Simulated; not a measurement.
Input file:

```
crystal:
  periodic: [false, false, false]
  atoms:
    - {symbol: Ru, position_ang: [0.481243, 0.698716, 0.185686]}
    - {symbol: C, position_ang: [0.190554, 1.743853, 2.181383]}
    - {symbol: C, position_ang: [1.316416, 0.870936, 2.291405]}
    - {symbol: C, position_ang: [0.847179, -0.484867, 2.108270]}
    - {symbol: C, position_ang: [-0.572450, -0.442992, 1.923614]}
    - {symbol: C, position_ang: [-0.978782, 0.930504, 1.930766]}
    - {symbol: H, position_ang: [0.207786, 2.835514, 2.281486]}
    - {symbol: H, position_ang: [2.351308, 1.173925, 2.489712]}
    - {symbol: H, position_ang: [1.464747, -1.389566, 2.157581]}
    - {symbol: H, position_ang: [-1.226392, -1.307075, 1.755977]}
    - {symbol: H, position_ang: [-2.005193, 1.299913, 1.819662]}
    - {symbol: C, position_ang: [2.037281, 0.404666, -0.795374]}
    - {symbol: O, position_ang: [3.054229, 0.250313, -1.350282]}
    - {symbol: C, position_ang: [-0.077014, 2.006281, -1.014812]}
    - {symbol: O, position_ang: [-0.423119, 2.870524, -1.722508]}
    - {symbol: C, position_ang: [-1.717522, -1.727766, -1.195191]}
    - {symbol: C, position_ang: [-1.029324, -1.030312, -2.189324]}
    - {symbol: C, position_ang: [0.185508, -1.421006, -2.755026]}
    - {symbol: H, position_ang: [-2.680479, -1.365798, -0.806682]}
    - {symbol: H, position_ang: [-1.312355, -2.663849, -0.776251]}
    - {symbol: H, position_ang: [-1.491992, -0.102955, -2.572442]}
    - {symbol: H, position_ang: [0.704166, -2.332199, -2.414249]}
    - {symbol: H, position_ang: [0.674184, -0.816781, -3.533389]}
basis:
  gaussian: {orbitals: def2-TZVP, fitting: {mean_field: def2-universal-jkfit}, initial_orbitals: start.molden}
magnetization: {spin_polarized: true, initial_magnetization: 2}
hamiltonian: {xc: pbe0, dispersion: d4}
scf: {omitted_lower_state_checks: [starts]}
output: {orbitals: {seedname: orbitals}}
```

Launched as:

```sh
dft run in.yaml --threads 2 --pin off --events-out ev --progress --plain --max-ram 22528MiB --backend cuda --devices 0, --max-vram 18GiB
```

Geometry: PBE-D4/def2-SVP; core potentials replace the inner electrons of Ru.

These are results of an electronic-structure code, UKS PBE0-D4/def2-TZVP, not measurements.

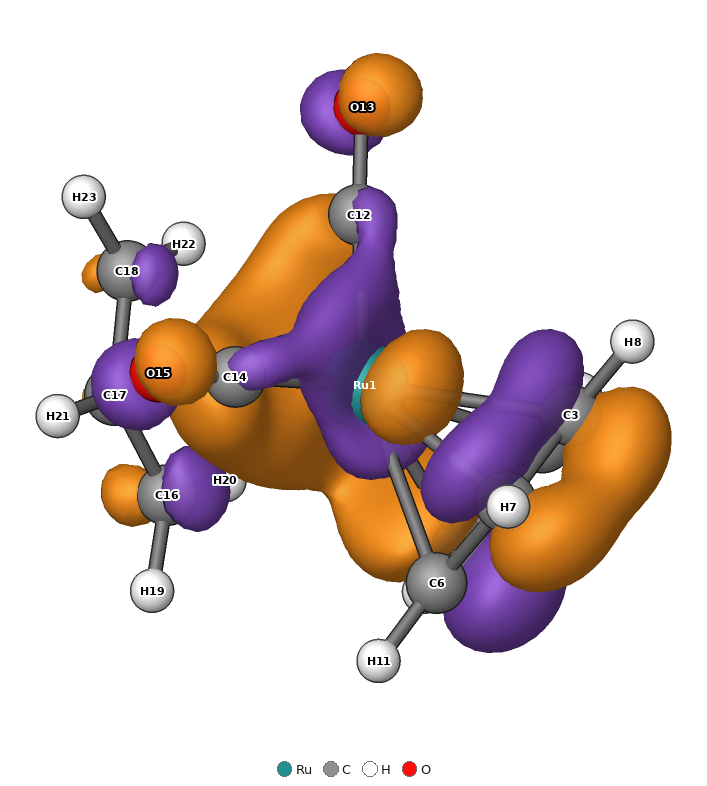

C7H5O2Ru···C3H5 (triplet). One frontier orbital at ±0.1 Å⁻³ᐟ² (orange and purple are the two phases), seen at a tilt.

> Which orbital is it: HOMO (α) or LUMO (α)?

The HOMO (α), at −5.42 eV. It lies mainly on Ru1 (about 40 %), C5 (about 10 %), C2 (about 10 %) and C3 (about 10 %).

Timing: the PBE0-D4/def2-TZVP single point behind this (23 atoms in its input) took 3.1 s of wall time on one NVIDIA H100 GPU, with 2 threads of AMD EPYC 7R13. The host and GPU were shared with other jobs. The program was a development build.
